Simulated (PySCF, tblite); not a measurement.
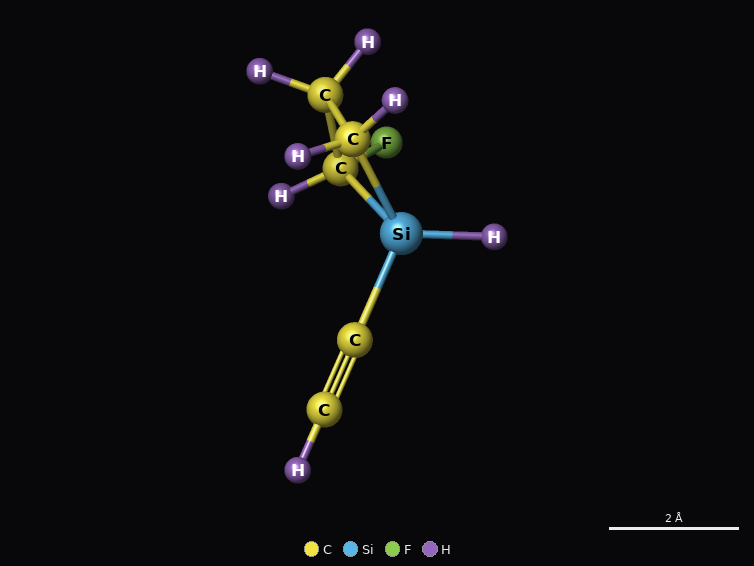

A ball-and-stick model of a molecule.

The computed structure is the end point of a GFN2-xTB optimisation. A GFN2-xTB frequency run at this geometry shows a minimum.

Give the formula.

Answer. C₅H₇FSi, 14 atoms: 5 carbon, 7 hydrogen, 1 fluorine and 1 silicon.

What is the point group of this geometry?

Answer. C1.

The parts below concern this one geometry. Atoms keep their numbers from picture to picture.

## NMR shielding

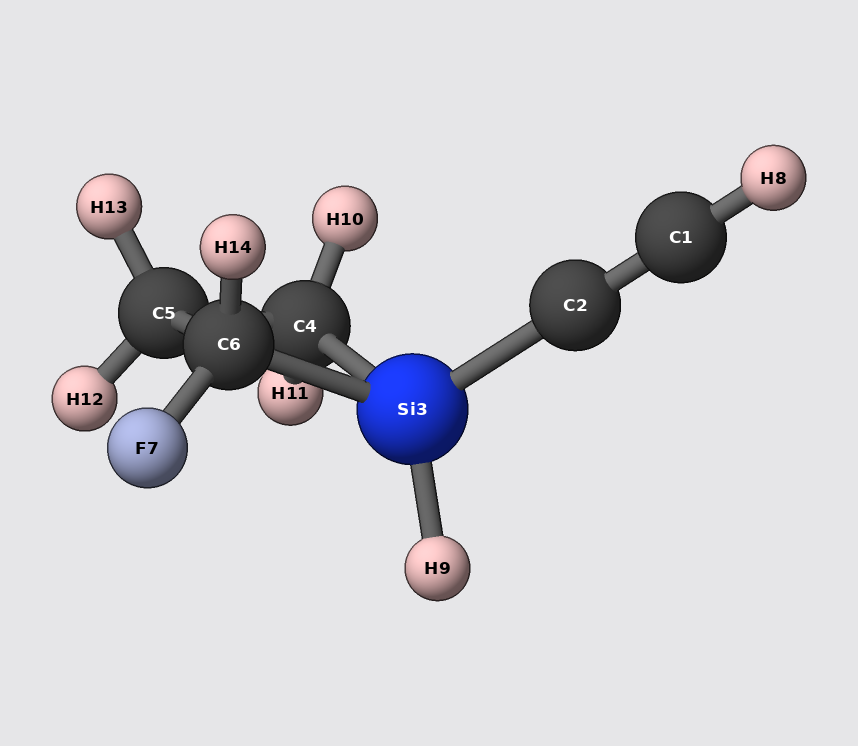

A GFN2-xTB frequency run at this geometry shows a minimum. Properties computed with GIAO PBE0/pcSseg-1 NMR shielding, non-relativistic, gas phase (PySCF 2.14.0). Principal shieldings σ11 ≤ σ22 ≤ σ33, span Ω = σ33 − σ11, skew κ = 3(σiso − σ22)/Ω.

Give the shielding tensors of the F atoms.

| atom | σ11 | σ22 | σ33 | σiso | Ω | κ |
| --- | --- | --- | --- | --- | --- | --- |
| F7 | 317.8 | 381.8 | 469.0 | 389.5 | 151.2 | 0.15 |

Shieldings and span in ppm.

## Charges

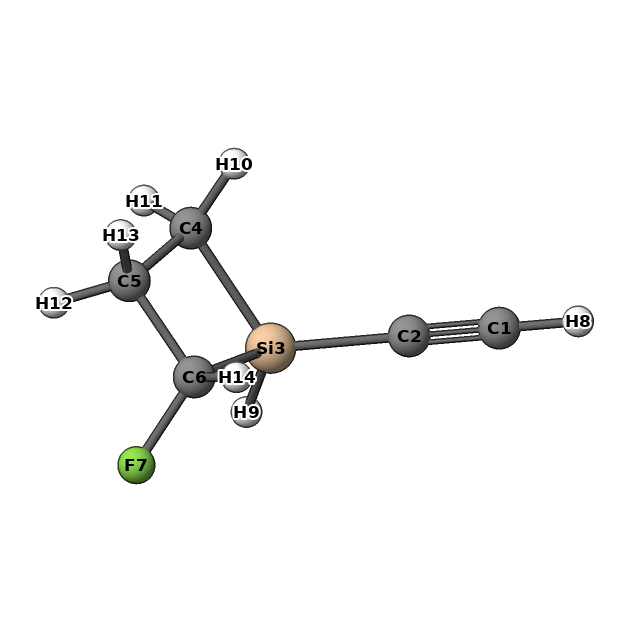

The questions are on Mulliken charges. A GFN2-xTB frequency run at this geometry shows a minimum. Level of theory: PBE0/pcSseg-1, gas phase (PySCF 2.14.0).

Give the Mulliken charges atom by atom.

| atom | value (e) |
| --- | --- |
| C1 | −0.18 |
| C2 | −0.20 |
| Si3 | 0.84 |
| C4 | −0.54 |
| C5 | −0.22 |
| C6 | −0.07 |
| F7 | −0.34 |
| H8 | 0.07 |
| H9 | −0.05 |
| H10 | 0.15 |
| H11 | 0.15 |
| H12 | 0.14 |
| H13 | 0.13 |
| H14 | 0.12 |

## Dipole moment

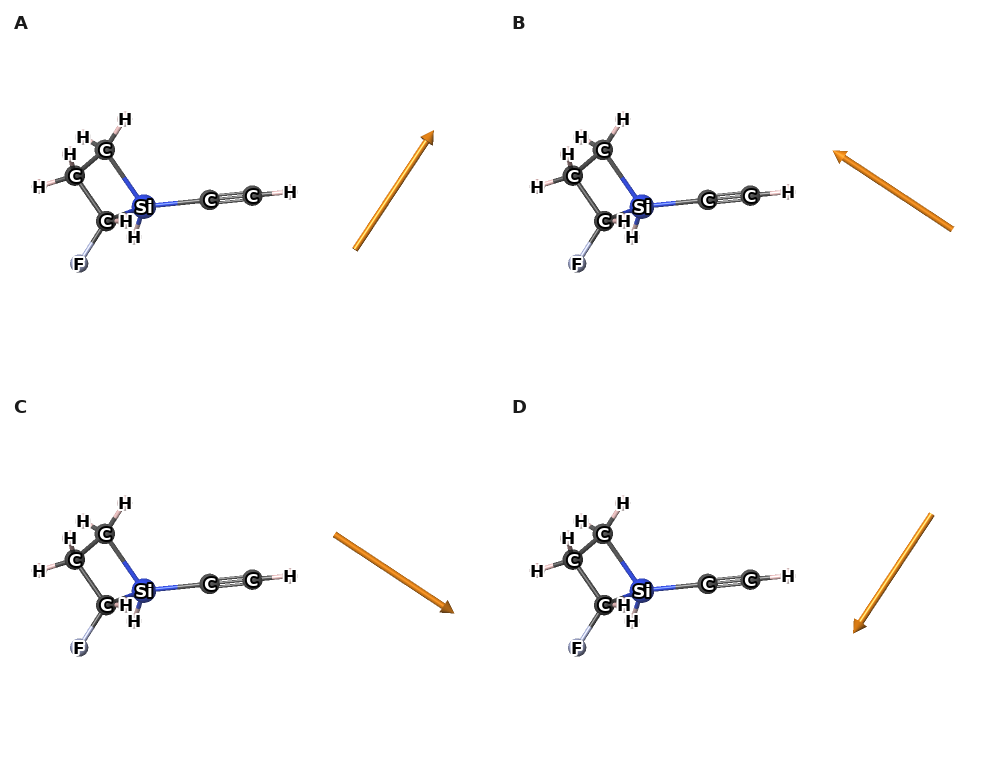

The same molecule four times, each with an arrow. A GFN2-xTB frequency run at this geometry shows a minimum. Properties computed with PBE0/pcSseg-1, gas phase (PySCF 2.14.0).

Which arrow points along the dipole moment, from the negative to the positive end?

Answer. A. The dipole moment is 2.12 D.

Mulliken values depend strongly on the basis set and can even reverse the polarity of a bond. The geometry is semi-empirical. Around Si such bond lengths and angles can be off by a tenth of an ångström or more and by several degrees, and values that hang on the shape move with them.

Wall-clock with 14 atoms in the input: PBE0/pcSseg-1 NMR shielding in PySCF, 27 s, on one thread of Arm Neoverse V1. The hosts were shared with other jobs, which can slow a run.
